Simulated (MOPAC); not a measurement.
## Run report: CH₄ClFSSi, geometry relaxation (part 1 of 2)

CH₄ClFSSi, SMILES C[Si](F)(S)Cl, computed with PM6, closed shell (MOPAC 23.2.5).

The atoms were displaced at random from an optimised geometry.

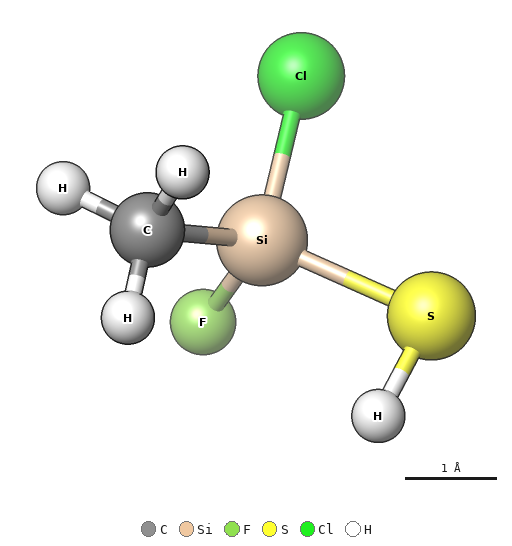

Fig. 1: The starting structure (ball-and-stick view, seen at a tilt).

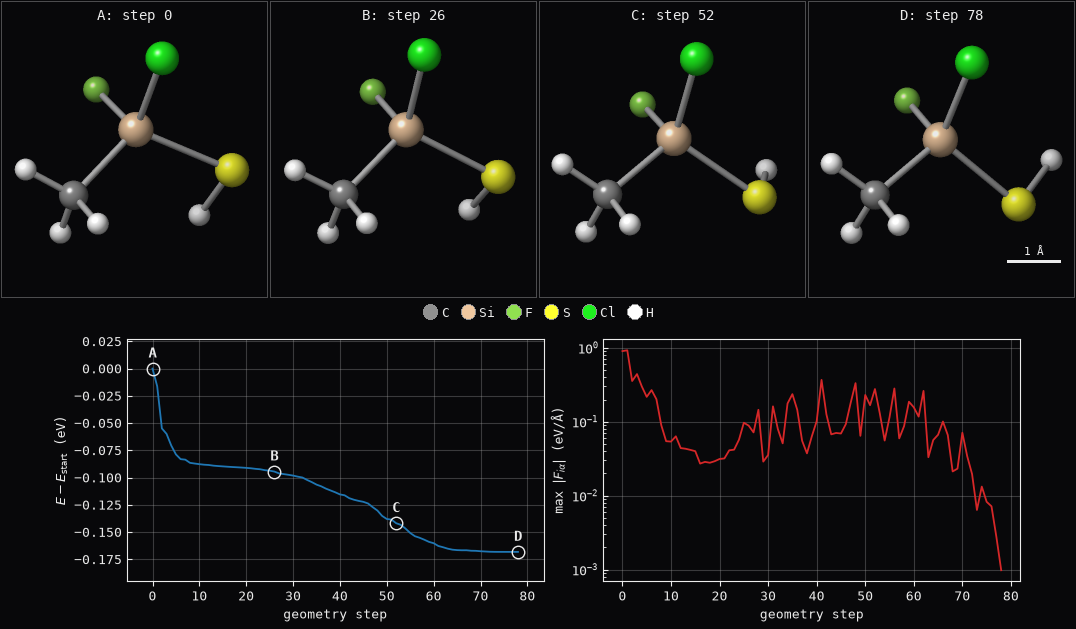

Fig. 2: Frames of the relaxation (ball-and-stick view, seen at a tilt) above the curves, on which the letters mark them (steps are counted from 0).

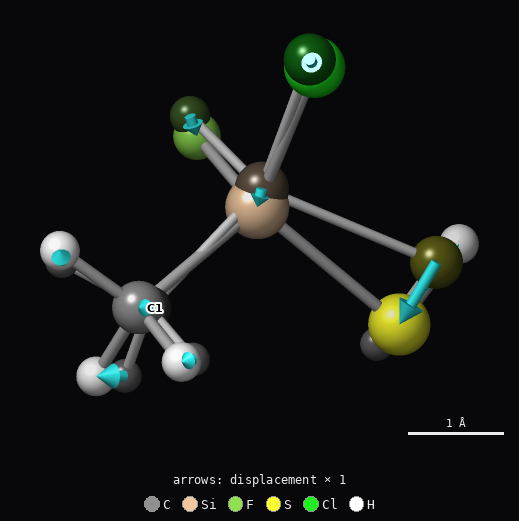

Fig. 3: Start (faint) and end (solid) with the displacements as teal arrows, at true length (ball-and-stick view, seen at a tilt). The two geometries are laid on each other by the best rigid fit. Over 78 geometry steps the energy falls by 0.168 eV. The largest force component goes from 0.9 to 0.00098 eV/Å. The largest move after the best rigid fit is that of H9, 1.37 Å. By element the largest moves are H 1.37 Å, S 0.77 Å, Cl 0.25 Å, F 0.24 Å, Si 0.20 Å, C 0.17 Å. Distances before and after: C1–H7 1.072 → 1.106 Å, Si2–S4 2.124 → 2.100 Å, Si2–F3 1.596 → 1.572 Å, C1–Si2 1.844 → 1.824 Å. Among the angles that change: S4–Si2–Cl5 105.6° → 116.8°, Si2–S4–H9 92.4° → 101.7°, C1–Si2–S4 115.4° → 108.4°. (Atoms are counted from 1 in the order of the input.)

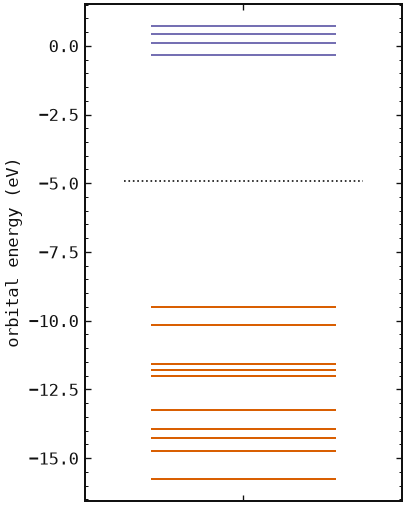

Fig. 4: Orbital energies near the frontier; the dotted line parts filled from empty levels, and levels within 0.02 eV of each other stand side by side. Highest filled −9.51 eV, lowest empty −0.32 eV, 9.19 eV apart.

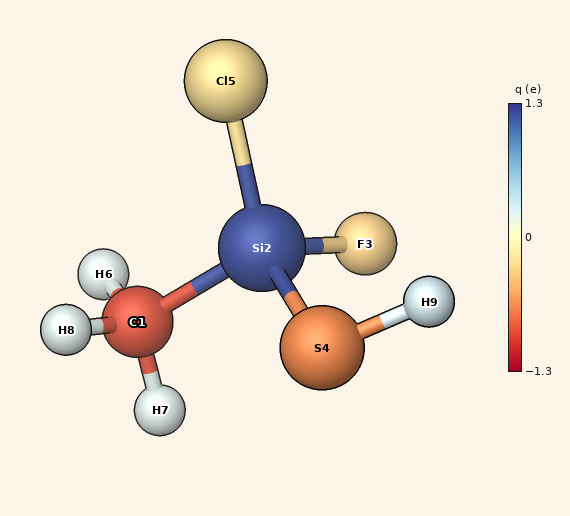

Fig. 5: Mulliken charges, as the colour of each atom (ball-and-stick view, seen at a tilt; atoms are numbered from 1 in the order of the input). By element: C −0.93, Si +1.20, F −0.33, S −0.65, Cl −0.24 and H +0.23 to +0.27 e.

The input that produced these results follows, with the program's output.

## The input (mol.mop)
```
PM6 GRADIENTS MULLIK GNORM=0.05 DISP CYCLES=300 AUX(PRECISION=9) THREADS=1
optimise of CH4ClFSSi

C -0.217112 1 -0.938577 1 -0.711125 1
Si 0.532447 1 0.489697 1 0.182695 1
F 1.564845 1 -0.133531 1 1.227724 1
S -0.839019 1 1.742674 1 1.212340 1
Cl 1.559474 1 1.711251 1 -1.061849 1
H 0.565013 1 -1.522107 1 -1.229722 1
H -0.759765 1 -1.572905 1 -0.037868 1
H -0.921560 1 -0.563070 1 -1.465213 1
H -1.376578 1 0.702591 1 1.878254 1
```

Launched with:
```bash
mopac mol.mop
```

## The program's output
```
MOPAC v23.2.5
PM6 CALCULATION RESULTS

 *  PM6        - The PM6 Hamiltonian to be used
 *  THREADS=1  - MULTI-THREADING NOT USED
 *  CYCLES=    - DO A MAXIMUM OF 300 STEPS
 *  GNORM      - EXIT WHEN GRADIENT NORM DROPS BELOW 0.050
 *  AUX        - OUTPUT AUXILIARY INFORMATION
 *  GRADIENTS  - ALL GRADIENTS TO BE PRINTED
 *  DISP       - PRINT DISPERSION AND HYDROGEN BOND ENERGIES
 *  MULLIK     - THE MULLIKEN ANALYSIS TO BE PERFORMED
PM6 GRADIENTS MULLIK GNORM=0.05 DISP CYCLES=300 AUX(PRECISION=9) THREADS=1
 optimise of CH4ClFSSi

   ATOM   CHEMICAL          X               Y               Z
  NUMBER   SYMBOL      (ANGSTROMS)     (ANGSTROMS)     (ANGSTROMS)

     1       C         -0.21711200  *  -0.93857700  *  -0.71112500  *
     2      Si          0.53244700  *   0.48969700  *   0.18269500  *
     3       F          1.56484500  *  -0.13353100  *   1.22772400  *
     4       S         -0.83901900  *   1.74267400  *   1.21234000  *
     5      Cl          1.55947400  *   1.71125100  *  -1.06184900  *
     6       H          0.56501300  *  -1.52210700  *  -1.22972200  *
     7       H         -0.75976500  *  -1.57290500  *  -0.03786800  *
     8       H         -0.92156000  *  -0.56307000  *  -1.46521300  *
     9       H         -1.37657800  *   0.70259100  *   1.87825400  *

          CARTESIAN COORDINATES

    NO.       ATOM           X           Y           Z

     1         C         -0.2171     -0.9386     -0.7111
     2        Si          0.5324      0.4897      0.1827
     3         F          1.5648     -0.1335      1.2277
     4         S         -0.8390      1.7427      1.2123
     5        Cl          1.5595      1.7113     -1.0618
     6         H          0.5650     -1.5221     -1.2297
     7         H         -0.7598     -1.5729     -0.0379
     8         H         -0.9216     -0.5631     -1.4652
     9         H         -1.3766      0.7026      1.8783

           Empirical Formula: C H4 Si F S Cl  =     9 atoms

      MOLECULAR POINT GROUP   :   C1

      RHF CALCULATION, NO. OF DOUBLY OCCUPIED LEVELS = 16

          Geometry optimization using EF

          DIAGONAL MATRIX USED AS START HESSIAN

 CYCLE:     1 TIME:   0.004 TIME LEFT:  2.00D  GRAD.:    40.178 HEAT: -161.0334
 CYCLE:     2 TIME:   0.004 TIME LEFT:  2.00D  GRAD.:    41.904 HEAT: -161.4070
 CYCLE:     3 TIME:   0.000 TIME LEFT:  2.00D  GRAD.:    18.902 HEAT: -162.2986
 CYCLE:     4 TIME:   0.004 TIME LEFT:  2.00D  GRAD.:    18.253 HEAT: -162.4147
 CYCLE:     5 TIME:   0.004 TIME LEFT:  2.00D  GRAD.:    11.535 HEAT: -162.6609
 CYCLE:     6 TIME:   0.004 TIME LEFT:  2.00D  GRAD.:    11.073 HEAT: -162.8492
 CYCLE:     7 TIME:   0.000 TIME LEFT:  2.00D  GRAD.:     9.604 HEAT: -162.9491
 CYCLE:     8 TIME:   0.004 TIME LEFT:  2.00D  GRAD.:    11.559 HEAT: -162.9599
 CYCLE:     9 TIME:   0.004 TIME LEFT:  2.00D  GRAD.:     4.557 HEAT: -163.0272
 CYCLE:    10 TIME:   0.000 TIME LEFT:  2.00D  GRAD.:     3.315 HEAT: -163.0421
 CYCLE:    11 TIME:   0.004 TIME LEFT:  2.00D  GRAD.:     2.463 HEAT: -163.0553
 CYCLE:    12 TIME:   0.004 TIME LEFT:  2.00D  GRAD.:     2.365 HEAT: -163.0665
 CYCLE:    13 TIME:   0.004 TIME LEFT:  2.00D  GRAD.:     2.150 HEAT: -163.0729
 CYCLE:    14 TIME:   0.000 TIME LEFT:  2.00D  GRAD.:     2.210 HEAT: -163.0869
 CYCLE:    15 TIME:   0.004 TIME LEFT:  2.00D  GRAD.:     2.030 HEAT: -163.0954
 CYCLE:    16 TIME:   0.004 TIME LEFT:  2.00D  GRAD.:     1.764 HEAT: -163.1023
 CYCLE:    17 TIME:   0.000 TIME LEFT:  2.00D  GRAD.:     1.562 HEAT: -163.1094
 CYCLE:    18 TIME:   0.004 TIME LEFT:  2.00D  GRAD.:     1.456 HEAT: -163.1157
 CYCLE:    19 TIME:   0.004 TIME LEFT:  2.00D  GRAD.:     1.477 HEAT: -163.1211
 CYCLE:    20 TIME:   0.000 TIME LEFT:  2.00D  GRAD.:     1.608 HEAT: -163.1269
 CYCLE:    21 TIME:   0.004 TIME LEFT:  2.00D  GRAD.:     1.801 HEAT: -163.1340
 CYCLE:    22 TIME:   0.004 TIME LEFT:  2.00D  GRAD.:     1.937 HEAT: -163.1423
 CYCLE:    23 TIME:   0.000 TIME LEFT:  2.00D  GRAD.:     2.169 HEAT: -163.1545
 CYCLE:    24 TIME:   0.004 TIME LEFT:  2.00D  GRAD.:     2.124 HEAT: -163.1635
 CYCLE:    25 TIME:   0.004 TIME LEFT:  2.00D  GRAD.:     2.321 HEAT: -163.1829
 CYCLE:    26 TIME:   0.004 TIME LEFT:  2.00D  GRAD.:     4.680 HEAT: -163.1929
 CYCLE:    27 TIME:   0.000 TIME LEFT:  2.00D  GRAD.:     3.367 HEAT: -163.2115
 CYCLE:    28 TIME:   0.004 TIME LEFT:  2.00D  GRAD.:     3.382 HEAT: -163.2505
 CYCLE:    29 TIME:   0.004 TIME LEFT:  2.00D  GRAD.:     6.915 HEAT: -163.2656
 CYCLE:    30 TIME:   0.004 TIME LEFT:  2.00D  GRAD.:     1.757 HEAT: -163.2802
 CYCLE:    31 TIME:   0.000 TIME LEFT:  2.00D  GRAD.:     1.727 HEAT: -163.2969
 CYCLE:    32 TIME:   0.004 TIME LEFT:  2.00D  GRAD.:     7.197 HEAT: -163.3197
 CYCLE:    33 TIME:   0.004 TIME LEFT:  2.00D  GRAD.:     3.839 HEAT: -163.3378
 CYCLE:    34 TIME:   0.004 TIME LEFT:  2.00D  GRAD.:     2.513 HEAT: -163.3896
 CYCLE:    35 TIME:   0.008 TIME LEFT:  2.00D  GRAD.:     6.715 HEAT: -163.4353
 CYCLE:    36 TIME:   0.000 TIME LEFT:  2.00D  GRAD.:     9.091 HEAT: -163.4878
 CYCLE:    37 TIME:   0.008 TIME LEFT:  2.00D  GRAD.:     6.532 HEAT: -163.5237
 CYCLE:    38 TIME:   0.004 TIME LEFT:  2.00D  GRAD.:     2.944 HEAT: -163.5724
 CYCLE:    39 TIME:   0.000 TIME LEFT:  2.00D  GRAD.:     1.819 HEAT: -163.6117
 CYCLE:    40 TIME:   0.004 TIME LEFT:  2.00D  GRAD.:     2.910 HEAT: -163.6505
 CYCLE:    41 TIME:   0.008 TIME LEFT:  2.00D  GRAD.:     4.367 HEAT: -163.6952
 CYCLE:    42 TIME:   0.008 TIME LEFT:  2.00D  GRAD.:    13.209 HEAT: -163.7142
 CYCLE:    43 TIME:   0.016 TIME LEFT:  2.00D  GRAD.:     4.779 HEAT: -163.7753
 CYCLE:    44 TIME:   0.004 TIME LEFT:  2.00D  GRAD.:     2.596 HEAT: -163.8085
 CYCLE:    45 TIME:   0.000 TIME LEFT:  2.00D  GRAD.:     2.519 HEAT: -163.8326
 CYCLE:    46 TIME:   0.004 TIME LEFT:  2.00D  GRAD.:     3.081 HEAT: -163.8522
 CYCLE:    47 TIME:   0.004 TIME LEFT:  2.00D  GRAD.:     3.897 HEAT: -163.8873
 CYCLE:    48 TIME:   0.000 TIME LEFT:  2.00D  GRAD.:     6.658 HEAT: -163.9653
 CYCLE:    49 TIME:   0.004 TIME LEFT:  2.00D  GRAD.:    12.021 HEAT: -164.0366
 CYCLE:    50 TIME:   0.004 TIME LEFT:  2.00D  GRAD.:     3.498 HEAT: -164.1502
 CYCLE:    51 TIME:   0.004 TIME LEFT:  2.00D  GRAD.:     8.475 HEAT: -164.2156
 CYCLE:    52 TIME:   0.000 TIME LEFT:  2.00D  GRAD.:     7.804 HEAT: -164.2280
 CYCLE:    53 TIME:   0.004 TIME LEFT:  2.00D  GRAD.:    10.375 HEAT: -164.3047
 CYCLE:    54 TIME:   0.004 TIME LEFT:  2.00D  GRAD.:     5.448 HEAT: -164.3391
 CYCLE:    55 TIME:   0.004 TIME LEFT:  2.00D  GRAD.:     2.894 HEAT: -164.4187
 CYCLE:    56 TIME:   0.004 TIME LEFT:  2.00D  GRAD.:     4.664 HEAT: -164.5113
 CYCLE:    57 TIME:   0.004 TIME LEFT:  2.00D  GRAD.:    10.459 HEAT: -164.5796
 CYCLE:    58 TIME:   0.000 TIME LEFT:  2.00D  GRAD.:     3.841 HEAT: -164.6125
 CYCLE:    59 TIME:   0.004 TIME LEFT:  2.00D  GRAD.:     3.430 HEAT: -164.6535
 CYCLE:    60 TIME:   0.004 TIME LEFT:  2.00D  GRAD.:     7.333 HEAT: -164.6993
 CYCLE:    61 TIME:   0.000 TIME LEFT:  2.00D  GRAD.:     6.759 HEAT: -164.7276
 CYCLE:    62 TIME:   0.004 TIME LEFT:  2.00D  GRAD.:     5.253 HEAT: -164.7864
 CYCLE:    63 TIME:   0.004 TIME LEFT:  2.00D  GRAD.:    11.084 HEAT: -164.8126
 CYCLE:    64 TIME:   0.000 TIME LEFT:  2.00D  GRAD.:     1.251 HEAT: -164.8432
 CYCLE:    65 TIME:   0.004 TIME LEFT:  2.00D  GRAD.:     1.941 HEAT: -164.8644
 CYCLE:    66 TIME:   0.004 TIME LEFT:  2.00D  GRAD.:     2.490 HEAT: -164.8736
 CYCLE:    67 TIME:   0.004 TIME LEFT:  2.00D  GRAD.:     4.224 HEAT: -164.8774
 CYCLE:    68 TIME:   0.000 TIME LEFT:  2.00D  GRAD.:     3.528 HEAT: -164.8770
 CYCLE:    69 TIME:   0.004 TIME LEFT:  2.00D  GRAD.:     1.043 HEAT: -164.8868
 CYCLE:    70 TIME:   0.004 TIME LEFT:  2.00D  GRAD.:     1.137 HEAT: -164.8890
 CYCLE:    71 TIME:   0.004 TIME LEFT:  2.00D  GRAD.:     2.979 HEAT: -164.8974
 CYCLE:    72 TIME:   0.000 TIME LEFT:  2.00D  GRAD.:     1.348 HEAT: -164.9029
 CYCLE:    73 TIME:   0.008 TIME LEFT:  2.00D  GRAD.:     0.974 HEAT: -164.9085
 CYCLE:    74 TIME:   0.004 TIME LEFT:  2.00D  GRAD.:     0.290 HEAT: -164.9104
 CYCLE:    75 TIME:   0.004 TIME LEFT:  2.00D  GRAD.:     0.577 HEAT: -164.9109
 CYCLE:    76 TIME:   0.000 TIME LEFT:  2.00D  GRAD.:     0.352 HEAT: -164.9111
 CYCLE:    77 TIME:   0.004 TIME LEFT:  2.00D  GRAD.:     0.389 HEAT: -164.9112
 CYCLE:    78 TIME:   0.004 TIME LEFT:  2.00D  GRAD.:     0.098 HEAT: -164.9114
 CYCLE:    79 TIME:   0.000 TIME LEFT:  2.00D  GRAD.:     0.048 HEAT: -164.9115

     GRADIENT =  0.04767 IS LESS THAN CUTOFF =  0.05000

 -------------------------------------------------------------------------------
 PM6 GRADIENTS MULLIK GNORM=0.05 DISP CYCLES=300 AUX(PRECISION=9) THREADS=1
 optimise of CH4ClFSSi

     GEOMETRY OPTIMISED USING EIGENVECTOR FOLLOWING (EF).
     SCF FIELD WAS ACHIEVED

                              PM6 CALCULATION

          FINAL HEAT OF FORMATION =       -164.91146 KCAL/MOL =    -689.98956 KJ/MOL

          TOTAL ENERGY            =     -26627.61563 KCAL/MOL = ELECTRONIC ENERGY + CORE-CORE REPULSION
          ENERGY OF ATOMS         =      26462.70417 KCAL/MOL
                              SUM =       -164.91146 KCAL/MOL
          DISPERSION ENERGY       =          0.00000 KCAL/MOL
                              SUM =       -164.91146 KCAL/MOL = FINAL HEAT OF FORMATION

          TOTAL ENERGY            =      -1154.68270 EV
          ELECTRONIC ENERGY       =      -3194.93716 EV
          CORE-CORE REPULSION     =       2040.25446 EV
          COSMO AREA              =        137.17 SQUARE ANGSTROMS
          COSMO VOLUME            =        131.16 CUBIC ANGSTROMS

          GRADIENT NORM           =          0.04767          =       0.01589 PER ATOM
          IONIZATION POTENTIAL    =          9.510234 EV
          HOMO LUMO ENERGIES (EV) =         -9.510 -0.319
          NO. OF FILLED LEVELS    =         16
          MOLECULAR WEIGHT        =        130.6395         POINT GROUP:  C1

          MOLECULAR DIMENSIONS (Angstroms)

            Atom       Atom       Distance
            H     9    H     6     5.09814
            H     7   Cl     5     3.92484
            H     8    F     3     3.20647

          SCF CALCULATIONS        =         87

          WALL-CLOCK TIME         =      0.266 SECONDS
          COMPUTATION TIME        =      0.257 SECONDS

       FINAL  POINT  AND  DERIVATIVES

   PARAMETER     ATOM    TYPE            VALUE        GRADIENT
      1          1  C    CARTESIAN X    -0.230287     -0.003875  KCAL/ANGSTROM
      2          1  C    CARTESIAN Y    -0.867145     -0.004671  KCAL/ANGSTROM
      3          1  C    CARTESIAN Z    -0.817954     -0.006874  KCAL/ANGSTROM
      4          2 Si    CARTESIAN X     0.504478     -0.015742  KCAL/ANGSTROM
      5          2 Si    CARTESIAN Y     0.488314     -0.022612  KCAL/ANGSTROM
      6          2 Si    CARTESIAN Z     0.156799     -0.000662  KCAL/ANGSTROM
      7          3  F    CARTESIAN X     1.484718     -0.001823  KCAL/ANGSTROM
      8          3  F    CARTESIAN Y    -0.089056      0.003827  KCAL/ANGSTROM
      9          3  F    CARTESIAN Z     1.242225      0.003182  KCAL/ANGSTROM
     10          4  S    CARTESIAN X    -1.027574      0.007584  KCAL/ANGSTROM
     11          4  S    CARTESIAN Y     1.438721      0.018974  KCAL/ANGSTROM
     12          4  S    CARTESIAN Z     1.233228     -0.013847  KCAL/ANGSTROM
     13          5 Cl    CARTESIAN X     1.662870     -0.006031  KCAL/ANGSTROM
     14          5 Cl    CARTESIAN Y     1.657893     -0.009215  KCAL/ANGSTROM
     15          5 Cl    CARTESIAN Z    -0.989737     -0.000395  KCAL/ANGSTROM
     16          6  H    CARTESIAN X     0.536510      0.006393  KCAL/ANGSTROM
     17          6  H    CARTESIAN Y    -1.423261      0.012109  KCAL/ANGSTROM
     18          6  H    CARTESIAN Z    -1.387610     -0.003403  KCAL/ANGSTROM
     19          7  H    CARTESIAN X    -0.751790      0.013513  KCAL/ANGSTROM
     20          7  H    CARTESIAN Y    -1.602112      0.003354  KCAL/ANGSTROM
     21          7  H    CARTESIAN Z    -0.176632      0.003902  KCAL/ANGSTROM
     22          8  H    CARTESIAN X    -0.964955      0.001085  KCAL/ANGSTROM
     23          8  H    CARTESIAN Y    -0.475032      0.005955  KCAL/ANGSTROM
     24          8  H    CARTESIAN Z    -1.546129      0.009632  KCAL/ANGSTROM
     25          9  H    CARTESIAN X    -0.321442     -0.001104  KCAL/ANGSTROM
     26          9  H    CARTESIAN Y     2.143258     -0.007721  KCAL/ANGSTROM
     27          9  H    CARTESIAN Z     2.152849      0.008465  KCAL/ANGSTROM

   ATOM   CHEMICAL          X               Y               Z
  NUMBER   SYMBOL      (ANGSTROMS)     (ANGSTROMS)     (ANGSTROMS)

     1       C         -0.23028671  *  -0.86714475  *  -0.81795377  *
     2      Si          0.50447804  *   0.48831401  *   0.15679915  *
     3       F          1.48471773  *  -0.08905552  *   1.24222544  *
     4       S         -1.02757406  *   1.43872113  *   1.23322757  *
     5      Cl          1.66286960  *   1.65789318  *  -0.98973666  *
     6       H          0.53650996  *  -1.42326134  *  -1.38760955  *
     7       H         -0.75178992  *  -1.60211227  *  -0.17663154  *
     8       H         -0.96495473  *  -0.47503194  *  -1.54612882  *
     9       H         -0.32144230  *   2.14325848  *   2.15284851  *

                             CARTESIAN COORDINATES

   1    C       -0.230286713    -0.867144747    -0.817953765
   2   Si        0.504478037     0.488314012     0.156799148
   3    F        1.484717728    -0.089055518     1.242225436
   4    S       -1.027574059     1.438721127     1.233227568
   5   Cl        1.662869600     1.657893185    -0.989736656
   6    H        0.536509959    -1.423261342    -1.387609549
   7    H       -0.751789917    -1.602112273    -0.176631544
   8    H       -0.964954731    -0.475031940    -1.546128821
   9    H       -0.321442300     2.143258482     2.152848505

           Empirical Formula: C H4 Si F S Cl  =     9 atoms

      MOLECULAR POINT GROUP   :   C1

                  EIGENVALUES
 -40.73977 -29.88443 -26.12144 -25.09997 -17.44722 -15.87230 -15.75749 -14.74682
 -14.27907 -13.93017 -13.23050 -12.02040 -11.80721 -11.55962 -10.16900  -9.51023
  -0.31852   0.08540   0.41282   0.70583   0.96566   1.14045   1.35630   1.40286
   1.81922   2.04222   2.07025   2.28438   3.28103   3.65829   4.12409   5.55481
   5.57701   6.65493  88.38007  88.45758  88.48043  88.74309  88.74444

              NET ATOMIC CHARGES AND DIPOLE CONTRIBUTIONS
```
